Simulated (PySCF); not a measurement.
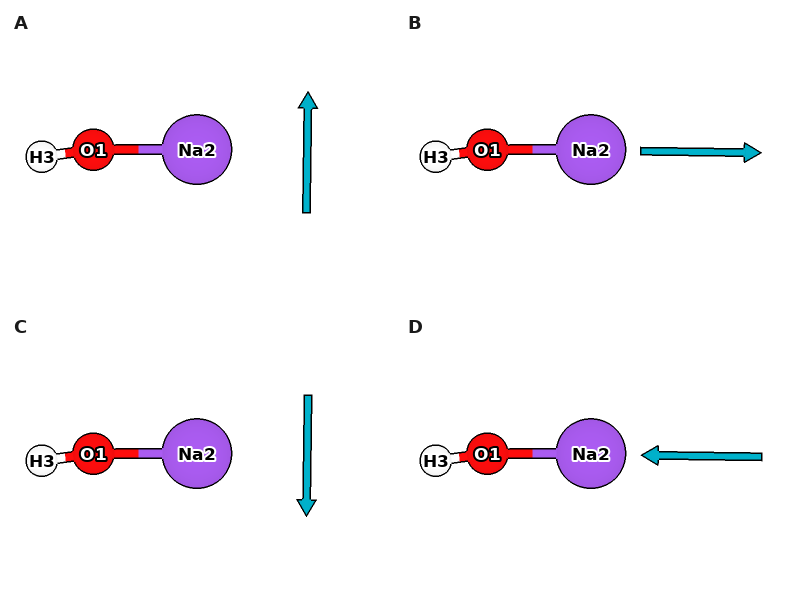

The same molecule four times, each with an arrow. Computed geometry: PBE0-D3(BJ)/def2-SVP optimisation. No frequency run is at hand to confirm it as a minimum. Properties computed with PBE0/aug-cc-pVTZ, gas phase (PySCF 2.14.0).

**Which arrow points along the dipole moment, from the negative to the positive end?**

B. The dipole moment is 6.63 D; it points from the side of H3 to the side of Na2 (the outermost atoms at the two ends).

The TDDFT PBE0/aug-cc-pVTZ run behind this (3 atoms in its input) took 3.9 s (wall time) on one thread (processor not recorded).
